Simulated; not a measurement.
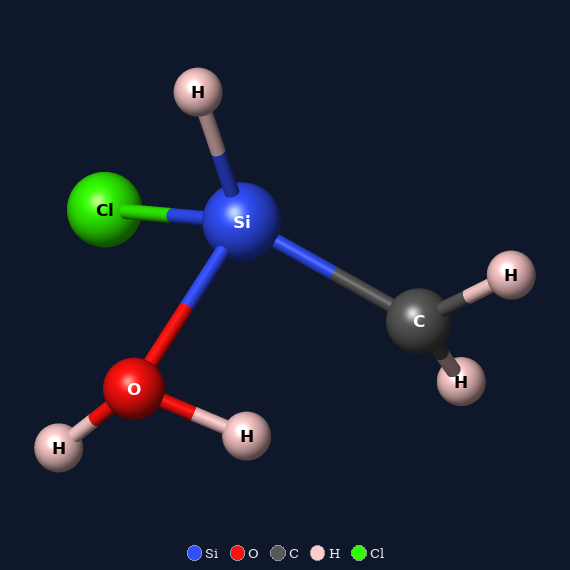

Sticks follow a distance rule. Harmonic vibrations computed with RKS PBE0-D4/def2-TZVP at a stationary point of the same level.

> Minimum or transition state?

A first-order saddle point: one imaginary frequency, 374i cm⁻¹.

> List the wavenumbers.

21 modes: 374i, 145, 222, 295, 386, 452, 500, 608, 662, 696, 782, 838, 887, 953, 1363, 1440, 2278, 2527, 3142, 3223, 3773 cm⁻¹.

Timing: the PBE0-D4/def2-TZVP vibrational analysis behind this (9 atoms in its input) needed 85 s on 4 threads of Arm Neoverse V2. The host was shared, so the time is rough. The program was a development build.
